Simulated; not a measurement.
**Si8F: geometry relaxation (part 1 of 3)**

Si8F (slab, 9 atoms in the cell), computed with DFT PBE+D3(BJ), scalar-relativistic, plane waves, PAW, PAW set soft_1, spin-polarised.

The input holds or restrains some coordinates. Forces given for the steps count only the free coordinates. Figures and captions count atoms from 1; the log counts them from 0 in places.

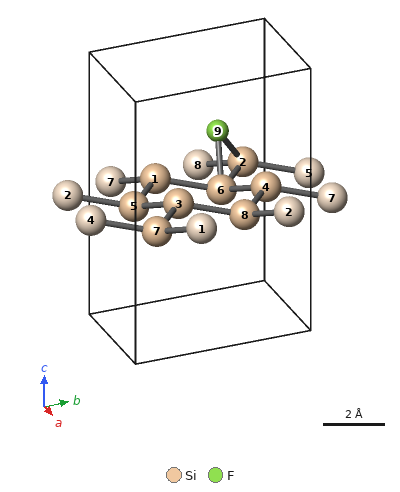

*The input geometry (ball-and-stick view of the cell of the calculation, with the vacuum cut short, seen slightly off an axis; neighbours outside the cell are drawn fainter; atoms are numbered from 1 in the order of the input). An atom can appear more than once, as a periodic image.*

**The input**
```yaml
crystal:
  lattice:
    - [7.6950509528, 0.0, 0.0]
    - [-3.8475254764, 6.6641096085, 0.0]
    - [0.0, 0.0, 15.9707979125]
  atoms:
    - { symbol: Si, position: [0.1666666667, 0.3333333333, 0.2799357889] }
    - { symbol: Si, position: [0.1666666667, 0.8333333333, 0.2799357889] }
    - { symbol: Si, position: [0.6666666667, 0.3333333333, 0.2799357889] }
    - { symbol: Si, position: [0.6666666667, 0.8333333333, 0.2799357889] }
    - { symbol: Si, position: [0.3333333333, 0.1666666667, 0.2504571169] }
    - { symbol: Si, position: [0.3333333333, 0.6666666667, 0.2504571169] }
    - { symbol: Si, position: [0.8333333333, 0.1666666667, 0.2504571169] }
    - { symbol: Si, position: [0.8333333333, 0.6666666667, 0.2504571169] }
    - { symbol: F, position: [0.25, 0.6666666667, 0.3660563734], spin: 1.0 }
basis:
  ecutwfc: 420
kpoints:
  mp_grid: { grid: [6, 6, 1] }
hamiltonian:
  xc: pbe
  pseudopotentials: { kind: paw, paw: { folder: soft_1 } }
  dispersion: d3bj
scf:
  occupations: { method: gaussian, width: 0.1 }
output:
  forces: true
  eigenvalues: true
  populations: true
  write_density: true
  write_potential: true
  elf: true
  volumetric_format: npy
magnetization:
  spin_polarized: true
relax:
  adjacent_minimum: "off"
  f_tol: 0.025
  max_steps: 16
  constraints: [{ sites: [0, 1, 2, 3, 4, 5, 6, 7] }, { sites: [8], fix: xy }]
efield:
  axis: 3
  dipole_correction: true
  ramp_width: 0.04
```

Machine: 1 thread of Arm Neoverse V2, 24 GiB of memory available, shared host.

Run as:
```bash
dft run input.yaml --threads 1 --pin off --max-ram 3072MiB --backend cpu --events-out ev --progress --plain --runs-dir out
```

**The program's output**
```
Engine: dft, aarch64-unknown-linux-gnu
Pseudopotentials: kind: paw
Pseudopotential: Si, paw, valence charge 4, recommended cutoff 420 eV (normal), [file]
Pseudopotential: F, paw, valence charge 7, recommended cutoff 420 eV (normal), [file]
Functional definition: PBE
  parameter kappa = 0.804
  parameter beta = 0.06672455060314922
  exchange = pbe_x(kappa = kappa, mu = beta*pi^2/3)
  correlation = pbe_c(beta = beta)
Crystal: 9 atoms, lattice volume = 818.993 Å³
Basis set: ecut = 420 eV, 15995 PW (Γ), exchange–correlation on 108×108×216 points (8 copies of the dense FFT grid, shifted against one another)
Bands: 29, of which v1, the nominal top of the filled ones, is band 20 counted from 1 (19 counted from 0)
Symmetry: 1 space group operations
k-points: 20 of 36 (time reversal used)
Non-local potential: Si, projectors of the file, l = 0: 2, l = 1: 2, l = 2: 1
Non-local potential: F, projectors of the file, l = 0: 2, l = 1: 2, l = 2: 1
PAW form: soft (Blöchl's): semilocal exchange-correlation on the pseudo side does not see the compensation charge
PAW one-centre angular grid: Si, 110 points (default); XC on 64 Gauss nodes
PAW one-centre angular grid: F, 110 points (default); XC on 64 Gauss nodes
Initial density: superposition of atomic densities (neutral atoms: chi_scale 0, normalization atom)
Starting moments: Σ|m| = 1 μB on 1 of 9 sites
Initial wavefunctions: pseudopotential atomic-orbital guess
Functional: x = pbe(κ = 0.804, μ = 0.2195149727645171), c = pbe(β = 0.06672455060314922)
SCF iter   1: F=—  HF=-5892.134043 eV  |F-HF|=—  |Δ(HF+E_count)|=         —  Δρ=2.21e-2 (↑1.14e-2 ↓2.21e-2)  dr2=5.95e0  dr2_m=1.03e0  M=0.120 μB ∫|m|=0.235 μB  β_m=0.30  ethr=3.10e-3  p=0.000 e·Å  D=8.02e-9 V/Å  ΔV_dip=-0.00 eV  dr2_dipole=4.29e-2  V_vac-E_F(+/−)=6.16/6.16 eV  ⟨swp⟩=15.8  Hψ=9794  notcnv=0
efield: sawtooth ramp at fractional position 0.7883 (placed from the atoms, in the widest stretch of the axis that holds none; the zero of the levels goes with the place), width 0.0400; the density the first Hamiltonian is built on has a dipole p = 0.000 e·Å; the dipole correction subtracts the counter field D = 8.02e-9 V/Å, which shifts the + side's vacuum level by -0.00 eV against the − side's; the planar-averaged density in the ramp window peaks in size at 4.2e-8 e/Å³
preconditioner: auto → LDOS  [metal: Δε(μ)=0.006 eV  Ē_g=7.847 eV  σ=0.100 eV  W_gap=0.03  n_scr=56 (ndim 8)  ℏωp=7.9 eV  f_vac=0.639  D(μ)=3.55/eV (n_scr^D=4)]
spin=Collinear: LDOS preconditioning applied to the charge; magnetization (m = ρ↑ − ρ↓) channel mixes plain (no charge-response kernel on spin).
SCF iter   2: F=—  HF=-5891.224513 eV  |F-HF|=—  |Δ(HF+E_count)|=   9.10e-1  Δρ=1.50e-2 (↑7.98e-3 ↓1.50e-2)  dr2=2.66e0  dr2_m=5.26e-1  M=0.115 μB ∫|m|=0.211 μB  β_m=0.30  ethr=3.10e-3  p=-0.029 e·Å  D=-6.51e-3 V/Å  ΔV_dip=0.10 eV  dr2_dipole=2.33e-2  V_vac-E_F(+/−)=5.84/5.74 eV  ⟨swp⟩=2.5  Hψ=2395  notcnv=0  defer=94  κ⁻¹=1.0e0(r=1)
SCF iter   3: F=—  HF=-5890.500967 eV  |F-HF|=—  |Δ(HF+E_count)|=   7.24e-1  Δρ=6.76e-3 (↑6.76e-3 ↓6.35e-3)  dr2=1.30e-1  dr2_m=2.69e-1  M=0.126 μB ∫|m|=0.203 μB  β_m=0.30  ethr=3.10e-3  p=-0.095 e·Å  D=-2.11e-2 V/Å  ΔV_dip=0.34 eV  dr2_dipole=6.81e-4  V_vac-E_F(+/−)=5.23/4.89 eV  ⟨swp⟩=3.4  Hψ=2526  notcnv=0  defer=94  κ⁻¹=3.7e-3(r=2)
SCF iter   4: F=—  HF=-5890.609365 eV  |F-HF|=—  |Δ(HF+E_count)|=   1.08e-1  Δρ=5.56e-3 (↑3.65e-3 ↓5.56e-3)  dr2=5.92e-2  dr2_m=1.52e-1  M=0.109 μB ∫|m|=0.173 μB  β_m=0.30  ethr=3.33e-4  p=-0.108 e·Å  D=-2.39e-2 V/Å  ΔV_dip=0.38 eV  dr2_dipole=1.11e-3  V_vac-E_F(+/−)=5.25/4.87 eV  ⟨swp⟩=2.1  Hψ=2546  notcnv=0  defer=102  κ⁻¹=1.1e-3(r=3)
SCF iter   5: F=—  HF=-5890.639127 eV  |F-HF|=—  |Δ(HF+E_count)|=   2.98e-2  Δρ=3.92e-3 (↑2.97e-3 ↓3.92e-3)  dr2=1.57e-2  dr2_m=8.64e-2  M=0.098 μB ∫|m|=0.152 μB  β_m=0.30  ethr=1.52e-4  p=-0.121 e·Å  D=-2.68e-2 V/Å  ΔV_dip=0.43 eV  dr2_dipole=2.78e-4  V_vac-E_F(+/−)=5.19/4.76 eV  ⟨swp⟩=2.0  Hψ=1499  notcnv=0  defer=102  κ⁻¹=9.0e-4(r=4)
SCF iter   6: F=—  HF=-5890.665448 eV  |F-HF|=—  |Δ(HF+E_count)|=   2.63e-2  Δρ=2.70e-3 (↑2.45e-3 ↓2.70e-3)  dr2=1.91e-3  dr2_m=4.96e-2  M=0.089 μB ∫|m|=0.133 μB  β_m=0.30  ethr=4.03e-5  p=-0.130 e·Å  D=-2.87e-2 V/Å  ΔV_dip=0.46 eV  dr2_dipole=4.18e-5  V_vac-E_F(+/−)=5.19/4.73 eV  ⟨swp⟩=2.1  Hψ=1777  notcnv=0  defer=102  κ⁻¹=2.9e-5(r=5)
SCF iter   7: F=—  HF=-5890.673866 eV  |F-HF|=—  |Δ(HF+E_count)|=   8.42e-3  Δρ=1.96e-3 (↑1.96e-3 ↓1.96e-3)  dr2=2.01e-4  dr2_m=2.89e-2  M=0.080 μB ∫|m|=0.117 μB  β_m=0.49  ethr=4.90e-6  p=-0.134 e·Å  D=-2.97e-2 V/Å  ΔV_dip=0.47 eV  dr2_dipole=2.35e-6  V_vac-E_F(+/−)=5.19/4.72 eV  ⟨swp⟩=2.5  Hψ=2046  notcnv=0  defer=101
Mixer restart at iter 7: flushing history
spin-set hold released at iteration 7 (site moments contracting): the magnetisation degrees of freedom join the quasi-Newton model from the next iteration; the mixer history was flushed
SCF iter   8: F=—  HF=-5890.678956 eV  |F-HF|=—  |Δ(HF+E_count)|=   5.09e-3  Δρ=1.18e-3 (↑1.17e-3 ↓1.18e-3)  dr2=9.52e-5  dr2_m=1.03e-2  M=0.069 μB ∫|m|=0.098 μB  β_m=0.54  ethr=5.16e-7  p=-0.135 e·Å  D=-2.97e-2 V/Å  ΔV_dip=0.47 eV  dr2_dipole=1.19e-6  V_vac-E_F(+/−)=5.19/4.72 eV  ⟨swp⟩=3.0  Hψ=1986  notcnv=0  defer=101
density mixer auto → msr1: a metal under ldos (density of states about μ 0.41 of a free-electron gas's, 56 screened modes)
SCF iter   9: F=—  HF=-5890.682795 eV  |F-HF|=—  |Δ(HF+E_count)|=   3.84e-3  Δρ=9.09e-5 (↑8.99e-5 ↓9.09e-5)  dr2=1.40e-5  dr2_m=5.98e-5  M=0.043 μB ∫|m|=0.057 μB  β_m=0.77  ethr=4.01e-8  p=-0.135 e·Å  D=-2.98e-2 V/Å  ΔV_dip=0.48 eV  dr2_dipole=1.83e-7  V_vac-E_F(+/−)=5.19/4.72 eV  ⟨swp⟩=25.1  Hψ=16332  notcnv=0
SCF iter  10: F=—  HF=-5890.683479 eV  |F-HF|=—  |Δ(HF+E_count)|=   6.84e-4  Δρ=3.75e-5 (↑3.29e-5 ↓3.75e-5)  dr2=4.52e-6  dr2_m=8.53e-6  M=0.026 μB ∫|m|=0.033 μB  β_m=0.88  ethr=3.60e-8  p=-0.135 e·Å  D=-2.99e-2 V/Å  ΔV_dip=0.48 eV  dr2_dipole=1.24e-9  V_vac-E_F(+/−)=5.19/4.72 eV  ⟨swp⟩=17.4  Hψ=13681  notcnv=0
SCF iter  11: F=—  HF=-5890.683505 eV  |F-HF|=—  |Δ(HF+E_count)|=   2.53e-5  Δρ=2.29e-5 (↑2.29e-5 ↓2.13e-5)  dr2=2.91e-6  dr2_m=3.38e-6  M=0.018 μB ∫|m|=0.024 μB  β_m=0.94  ethr=1.16e-8  p=-0.135 e·Å  D=-2.99e-2 V/Å  ΔV_dip=0.48 eV  dr2_dipole=1.89e-8  V_vac-E_F(+/−)=5.19/4.72 eV  ⟨swp⟩=16.0  Hψ=11453  notcnv=0
SCF iter  12: F=—  HF=-5890.683523 eV  |F-HF|=—  |Δ(HF+E_count)|=   1.82e-5  Δρ=1.62e-5 (↑1.50e-5 ↓1.62e-5)  dr2=2.54e-6  dr2_m=1.64e-6  M=0.013 μB ∫|m|=0.017 μB  β_m=0.97  ethr=7.45e-9  p=-0.135 e·Å  D=-2.99e-2 V/Å  ΔV_dip=0.48 eV  dr2_dipole=3.86e-9  V_vac-E_F(+/−)=5.19/4.72 eV  ⟨swp⟩=15.8  Hψ=11360  notcnv=0
SCF iter  13: F=—  HF=-5890.683534 eV  |F-HF|=—  |Δ(HF+E_count)|=   1.08e-5  Δρ=7.58e-6 (↑7.58e-6 ↓7.58e-6)  dr2=4.20e-7  dr2_m=3.19e-7  M=0.006 μB ∫|m|=0.008 μB  β_m=0.97  ethr=6.51e-9  p=-0.135 e·Å  D=-2.99e-2 V/Å  ΔV_dip=0.48 eV  dr2_dipole=5.58e-10  V_vac-E_F(+/−)=5.19/4.72 eV  ⟨swp⟩=15.6  Hψ=11451  notcnv=0
SCF iter  14: F=—  HF=-5890.683537 eV  |F-HF|=—  |Δ(HF+E_count)|=   3.58e-6  Δρ=3.23e-6 (↑3.23e-6 ↓3.20e-6)  dr2=1.92e-7  dr2_m=2.72e-8  M=0.002 μB ∫|m|=0.002 μB  β_m=0.86  ethr=1.08e-9  p=-0.135 e·Å  D=-2.99e-2 V/Å  ΔV_dip=0.48 eV  dr2_dipole=5.58e-11  V_vac-E_F(+/−)=5.19/4.72 eV  ⟨swp⟩=15.2  Hψ=10737  notcnv=0
SCF iter  15: F=-5890.683538 eV  HF=-5890.683537 eV  |F-HF|=9.95e-8  |Δ(HF+E_count)|=   1.49e-7  Δρ=8.61e-7 (↑8.41e-7 ↓8.61e-7)  dr2=1.67e-8  dr2_m=2.66e-9  M=0.000 μB ∫|m|=0.001 μB  ethr=4.91e-10  p=-0.135 e·Å  D=-2.99e-2 V/Å  ΔV_dip=0.48 eV  dr2_dipole=1.07e-11  V_vac-E_F(+/−)=5.19/4.72 eV  ⟨swp⟩=12.1  Hψ=9274  notcnv=0
WARN: the starting moments were not kept: the SCF closed with an absolute magnetisation of 5.9e-4 μB, where they sum to 1 μB in size (1 site). That is at most 0.1 of that sum. Measured as dr2_m measures the in/out step, that magnetisation stands 1.3e-8 eV from none, at or under the dr2_threshold of 1.6e-5 eV: it is no larger than a step whose dr2_m would equal this threshold. The system may hold no moment; this SCF shows only that its start led to no more than that. To try another start: raise the starting moments (crystal.atoms[].spin, magnetization.per_species, magnetization.initial_magnetization, or on a non-collinear deck that types none of these the spinor_matrix: blocks that start its atoms; where the total moment is fixed, keep their sum and leave initial_magnetization as it is; typed ones take the place of any that the run laid by itself, positive ones on a crystal's lanthanoids without a Hubbard term where scf.initial_density.shell_occupations: [] is typed) or, if the notice of its spin-set hold's release reads "site moments contracting" or "site moments show no strong build", lengthen the hold (scf.mixing.spin_hold: { on: { confirm: 4 } }). Each may lead to a state that holds a moment. A second SCF, from the converged charge density, with the starting moments and any scf.initial_density.shell_occupations laid on it anew, would have followed, and was not run: the deck does not ask for one (magnetization.retry_lost_moments is false, the default). To let it run, set magnetization.retry_lost_moments: true and run the deck again, where that key's refused combinations let it; where memory then withholds it, that run's warning says so.
SCF 1 converged in 15 iterations: F = -5890.683538 eV  dr2 = 1.67e-8
  greatest PAW one-centre occupation: 0.935 electrons in one spin orbital (limit 2), on the F atom at site 8 (counted from 0), in its partial waves of l = 0
relax step   1: F+E_penalty+E_count = -5890.68353751 eV  Δ(F+E_penalty+E_count) = +0.000e0 eV  max|allowed force component| = 5.852e-2 eV/Å  Δτ_max = 0.0000 Å  (15 SCF iters, dr2 threshold 1.56e-5 eV, accepted)
Initial density: handed on by an earlier stage of this run
Starting moments: Σ|m| = 1 μB on 1 of 9 sites; this step starts from the density that it was given
Initial wavefunctions: those handed on with the density
iter 1 solved again at ethr=5.66e-8 eV; its pass at ethr=3.10e-3 eV (dr2=2.21e-5 eV) is discarded
SCF iter   1: F=—  HF=-5890.683638 eV  |F-HF|=—  |Δ(HF+E_count)|=         —  Δρ=7.97e-5 (↑5.85e-5 ↓7.97e-5)  dr2=2.45e-5  dr2_m=3.12e-5  M=0.001 μB ∫|m|=0.001 μB  β_m=0.40  ethr=5.66e-8  p=-0.135 e·Å  D=-2.99e-2 V/Å  ΔV_dip=0.48 eV  dr2_dipole=1.72e-6  V_vac-E_F(+/−)=5.19/4.71 eV  ⟨swp⟩=2.1  Hψ=3815  notcnv=0
efield: sawtooth ramp at fractional position 0.7883 (handed on by an earlier solve), width 0.0400; the density the first Hamiltonian is built on has a dipole p = -0.135 e·Å; the dipole correction subtracts the counter field D = -2.99e-2 V/Å, which shifts the + side's vacuum level by +0.48 eV against the − side's; the planar-averaged density in the ramp window peaks in size at 2.1e-7 e/Å³
preconditioner: auto → LDOS  [metal: Δε(μ)=0.008 eV  Ē_g=7.403 eV  σ=0.100 eV  W_gap=0.04  n_scr=56 (ndim 8)  ℏωp=7.9 eV  f_vac=0.664  D(μ)=4.13/eV (n_scr^D=10)]
spin=Collinear: LDOS preconditioning applied to the charge; magnetization (m = ρ↑ − ρ↓) channel mixes plain (no charge-response kernel on spin).
SCF iter   2: F=—  HF=-5890.683643 eV  |F-HF|=—  |Δ(HF+E_count)|=   4.90e-6  Δρ=4.83e-5 (↑4.03e-5 ↓4.83e-5)  dr2=1.14e-5  dr2_m=1.26e-5  M=0.001 μB ∫|m|=0.001 μB  β_m=0.56  ethr=5.66e-8  p=-0.135 e·Å  D=-2.99e-2 V/Å  ΔV_dip=0.48 eV  dr2_dipole=8.42e-7  V_vac-E_F(+/−)=5.19/4.72 eV  ⟨swp⟩=1.6  Hψ=1240  notcnv=0
density mixer auto → msr1: a metal under ldos (density of states about μ 0.41 of a free-electron gas's, 56 screened modes)
SCF iter   3: F=—  HF=-5890.683644 eV  |F-HF|=—  |Δ(HF+E_count)|=   1.54e-6  Δρ=5.72e-6 (↑5.72e-6 ↓5.07e-6)  dr2=9.16e-7  dr2_m=4.83e-9  M=0.000 μB ∫|m|=0.001 μB  β_m=0.68  ethr=2.92e-8  p=-0.135 e·Å  D=-2.97e-2 V/Å  ΔV_dip=0.47 eV  dr2_dipole=2.25e-8  V_vac-E_F(+/−)=5.19/4.72 eV  ⟨swp⟩=2.2  Hψ=1772  notcnv=0
SCF iter   4: F=—  HF=-5890.683647 eV  |F-HF|=—  |Δ(HF+E_count)|=   2.48e-6  Δρ=2.86e-6 (↑2.42e-6 ↓2.86e-6)  dr2=2.16e-7  dr2_m=4.83e-9  M=0.000 μB ∫|m|=0.000 μB  β_m=0.83  ethr=2.35e-9  p=-0.135 e·Å  D=-2.97e-2 V/Å  ΔV_dip=0.47 eV  dr2_dipole=7.06e-9  V_vac-E_F(+/−)=5.19/4.72 eV  ⟨swp⟩=1.6  Hψ=1283  notcnv=0
iter 5 did not close the SCF: its close was put off for a magnetic moment that had not settled (scf_convergence_deferred on its scf_iter line)
SCF iter   5: F=-5890.683650 eV  HF=-5890.683649 eV  |F-HF|=4.00e-7  |Δ(HF+E_count)|=   2.67e-6  Δρ=8.04e-7 (↑8.04e-7 ↓7.88e-7)  dr2=2.14e-8  dr2_m=4.22e-10  M=0.000 μB ∫|m|=0.000 μB  β_m=0.76  ethr=2.56e-10  p=-0.134 e·Å  D=-2.97e-2 V/Å  ΔV_dip=0.47 eV  dr2_dipole=7.66e-12  V_vac-E_F(+/−)=5.19/4.72 eV  ⟨swp⟩=14.9  Hψ=9477  notcnv=0
iter 6 did not close the SCF: its close was put off for a magnetic moment that had not settled (scf_convergence_deferred on its scf_iter line)
SCF iter   6: F=-5890.683650 eV  HF=-5890.683650 eV  |F-HF|=7.17e-8  |Δ(HF+E_count)|=   3.42e-7  Δρ=2.82e-7 (↑2.82e-7 ↓2.60e-7)  dr2=2.09e-9  dr2_m=1.92e-10  M=0.000 μB ∫|m|=0.000 μB  β_m=0.75  ethr=5.48e-11  p=-0.134 e·Å  D=-2.97e-2 V/Å  ΔV_dip=0.47 eV  dr2_dipole=7.35e-12  V_vac-E_F(+/−)=5.19/4.72 eV  ⟨swp⟩=8.2  Hψ=8036  notcnv=0
iter 7 did not close the SCF: its close was put off for a magnetic moment that had not settled (scf_convergence_deferred on its scf_iter line)
SCF iter   7: F=-5890.683650 eV  HF=-5890.683650 eV  |F-HF|=9.26e-9  |Δ(HF+E_count)|=   6.40e-8  Δρ=1.47e-7 (↑1.47e-7 ↓1.39e-7)  dr2=2.85e-10  dr2_m=1.18e-10  M=0.000 μB ∫|m|=0.000 μB  β_m=0.86  ethr=5.37e-12  p=-0.134 e·Å  D=-2.97e-2 V/Å  ΔV_dip=0.47 eV  dr2_dipole=9.12e-13  V_vac-E_F(+/−)=5.19/4.72 eV  ⟨swp⟩=7.5  Hψ=7419  notcnv=0
iter 8 did not close the SCF: its close was put off for a magnetic moment that had not settled (scf_convergence_deferred on its scf_iter line)
SCF iter   8: F=-5890.683650 eV  HF=-5890.683650 eV  |F-HF|=6.50e-10  |Δ(HF+E_count)|=   9.14e-9  Δρ=8.57e-8 (↑8.23e-8 ↓8.57e-8)  dr2=3.60e-11  dr2_m=4.96e-11  M=0.000 μB ∫|m|=0.000 μB  β_m=0.93  ethr=1.00e-12  p=-0.134 e·Å  D=-2.97e-2 V/Å  ΔV_dip=0.47 eV  dr2_dipole=1.16e-12  V_vac-E_F(+/−)=5.19/4.72 eV  ⟨swp⟩=7.1  Hψ=7027  notcnv=0
SCF iter   9: F=-5890.683650 eV  HF=-5890.683650 eV  |F-HF|=6.35e-10  |Δ(HF+E_count)|=  2.19e-10  Δρ=5.34e-8 (↑4.33e-8 ↓5.34e-8)  dr2=3.35e-11  dr2_m=1.49e-11  M=0.000 μB ∫|m|=0.000 μB  ethr=1.00e-12  p=-0.134 e·Å  D=-2.97e-2 V/Å  ΔV_dip=0.47 eV  dr2_dipole=1.06e-13  V_vac-E_F(+/−)=5.19/4.72 eV  ⟨swp⟩=5.6  Hψ=6333  notcnv=0
the starting moments were not kept: the SCF closed with an absolute magnetisation of 4.8e-5 μB, where they sum to 1 μB in size (1 site). That is at most 0.1 of that sum. Measured as dr2_m measures the in/out step, that magnetisation stands 1.0e-10 eV from none, at or under the dr2_threshold of 1.0e-7 eV: it is no larger than a step whose dr2_m would equal this threshold.
SCF 2 converged in 9 iterations: F = -5890.683650 eV  dr2 = 3.35e-11
relax step   2: F+E_penalty+E_count = -5890.68364974 eV  Δ(F+E_penalty+E_count) = -1.122e-4 eV  max|allowed force component| = 4.358e-2 eV/Å  Δτ_max = 0.0022 Å  (9 SCF iters, accepted)
```
